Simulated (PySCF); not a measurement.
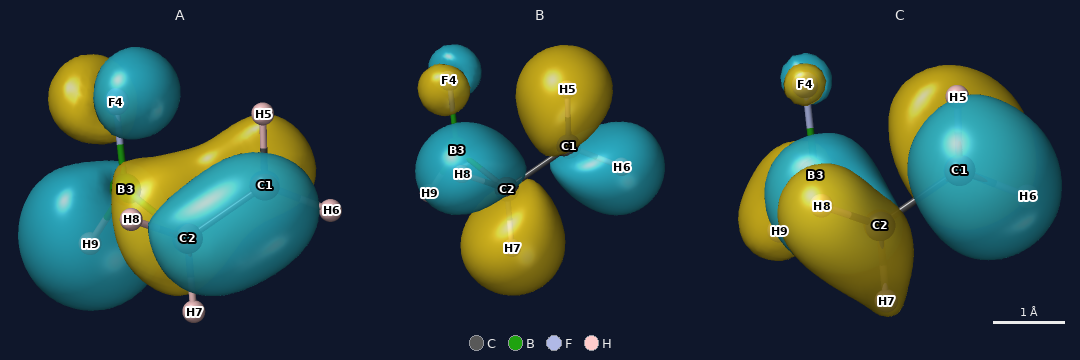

Figure 1: C$_{2}$H$_{5}$BF (charge +1). Three frontier orbitals at ±0.1 Å⁻³ᐟ² (yellow and cyan are the two phases), in no order.

Geometry: PBE0-D3(BJ)/pcseg-1.

Computed with PySCF, Gaussian-basis quantum chemistry of an isolated molecule with PySCF, energy and nuclear gradient, functional PBE0.

```tsv
atom	x (Å)	y (Å)	z (Å)
C	0.0590	-1.6990	1.1623
C	-0.0706	-0.8522	0.0906
B	1.4598	-0.0999	0.0098
F	1.9781	0.3608	1.0928
H	0.1508	-1.3235	2.1859
H	0.1488	-2.7807	1.0221
H	-0.3025	-1.2643	-0.8932
H	-0.5034	0.1485	0.2986
H	1.8826	0.0095	-1.0984
```

Q: Which picture is the HOMO−1, the HOMO and the LUMO?

A: B is the HOMO−1 (−17.24 eV). By Hirshfeld shares it lies mainly on C2 (about 25 %), C1 (about 20 %), H7 (about 15 %), H5 (about 10 %), H6 (about 10 %) and H8 (about 10 %). A is the HOMO (−15.64 eV). By Hirshfeld shares it lies mainly on B3 (about 20 %), H9 (about 20 %), C2 (about 20 %), F4 (about 20 %) and C1 (about 15 %). C is the LUMO (−9.30 eV). Its weight (Hirshfeld) is mainly on C1 (about 50 %), C2 (about 15 %) and B3 (about 15 %).

Q: What is the HOMO–LUMO gap?

A: 6.34 eV between the orbital energies.

Cost: the PySCF run behind this (9 atoms in its input) took 17 s of wall time on 2 threads of Arm Neoverse V2. The host was shared, so the time is rough.
